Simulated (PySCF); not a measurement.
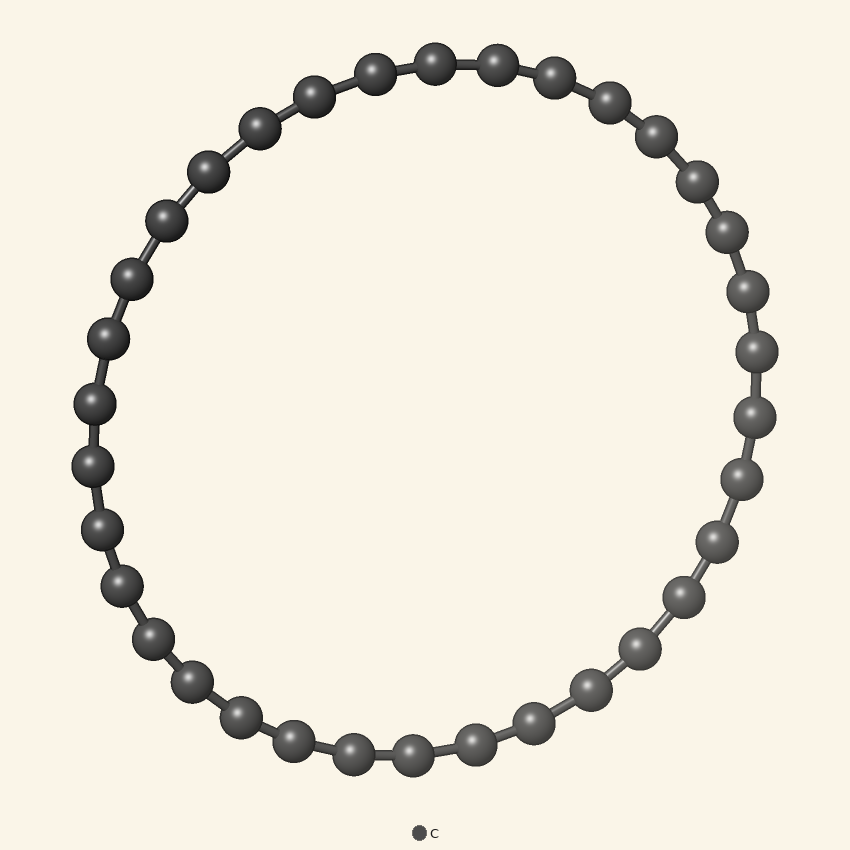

The computed structure is the end point of a GFN2-xTB optimisation. No frequency run is at hand to confirm it as a minimum. Level of theory: B3LYP/def2-SVP, gas phase (PySCF 2.14.0). Excitations: vertical, Tamm–Dancoff approximation.

**Estimate the dipole moment.**

0.00 D.

**Give the LUMO energy (Kohn–Sham orbital) at this level.**

−4.07 eV.

**Estimate the HOMO energy (Kohn–Sham orbital).**

−6.17 eV.

**Estimate the lowest vertical singlet excitation.**

1.43 eV.

Cost: the PySCF run behind this (34 atoms in its input) took 6.7 min (wall time) on 2 threads of Arm Neoverse N1, with a peak memory of 1.6 GiB. The host was shared with other jobs.
